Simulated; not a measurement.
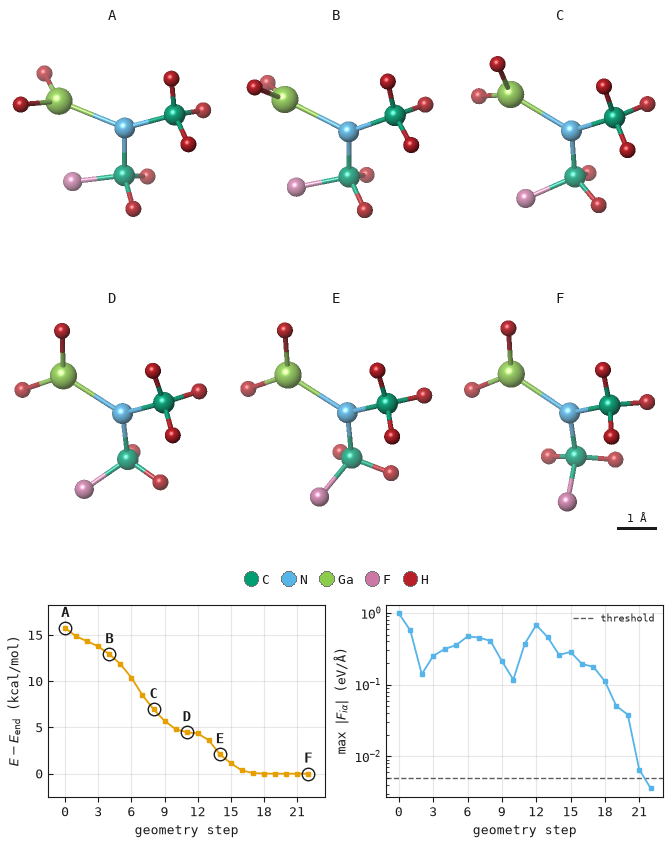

Frames of a relaxation of C$_{2}$H$_{7}$FGaN, marked on the history of the run. A ball-and-stick model, seen at a tilt.

The start comes from GFN2-xTB.

All numbers below come from an electronic-structure code, RKS PBE0-D4/def2-TZVP.

Input file:
```yaml
crystal:
  periodic: [false, false, false]
  atoms:
    - {symbol: C, position_ang: [-1.123180, -0.164050, 1.144080]}
    - {symbol: N, position_ang: [-0.115830, 0.121550, 0.141400]}
    - {symbol: Ga, position_ang: [1.256590, 1.330080, -0.271290]}
    - {symbol: C, position_ang: [0.024850, -0.911650, -0.829190]}
    - {symbol: F, position_ang: [1.024210, -0.437490, -1.714220]}
    - {symbol: H, position_ang: [-0.877170, -1.064290, 1.722590]}
    - {symbol: H, position_ang: [-1.182660, 0.683920, 1.824360]}
    - {symbol: H, position_ang: [-2.106560, -0.314330, 0.681090]}
    - {symbol: H, position_ang: [0.859130, 2.642260, -0.998760]}
    - {symbol: H, position_ang: [2.723280, 1.070100, 0.181840]}
    - {symbol: H, position_ang: [0.394050, -1.875560, -0.440640]}
    - {symbol: H, position_ang: [-0.876710, -1.080550, -1.441260]}
basis:
  gaussian: {orbitals: def2-TZVP}
hamiltonian: {xc: pbe0, dispersion: d4}
relax: {f_tol: 0.005, max_steps: 150}
```

Command:
```bash
dft run in.yaml --threads 4 --pin off --events-out ev --progress --plain --max-ram 10444MiB
```

Q: Describe the path.

A: The energy falls by 15.8 kcal/mol in 22 geometry steps. Largest force component: 0.98 eV/Å at the start, 0.0036 eV/Å at the end. H9 moves most after the best rigid fit: 1.87 Å. By element the largest moves are H 1.87 Å, F 1.76 Å, C 0.46 Å, Ga 0.29 Å, N 0.23 Å. Near-neighbour distances that change, for instance: Ga3–F5 2.294 → 3.648 Å, N2–Ga3 1.875 → 1.834 Å, N2–C4 1.425 → 1.403 Å, C4–F5 1.417 → 1.404 Å. Bond angles that change, for instance: C1–N2–Ga3 142.0° → 123.5°, Ga3–N2–C4 104.2° → 121.6°, H9–Ga3–H10 121.3° → 128.7°. Among other motions, groups turn about N2–C4 by about 100°, N2–Ga3 by about 80°. From step 0 to 4: H9 moves most (0.54 Å), energy −2.83 kcal/mol. From step 4 to 8: H9 moves most (0.78 Å), energy −5.95 kcal/mol. From step 8 to 11: H9 moves most (0.58 Å), energy −2.49 kcal/mol. From step 11 to 14: F5 moves most (0.47 Å), energy −2.38 kcal/mol. From step 14 to 22: F5 moves most (0.60 Å), energy −2.10 kcal/mol.

The PBE0-D4/def2-TZVP relaxation behind this (12 atoms in its input) took 91 s (wall time) on 4 threads of Intel Xeon Platinum 8488C. The host was shared with other jobs. The program was a development build.
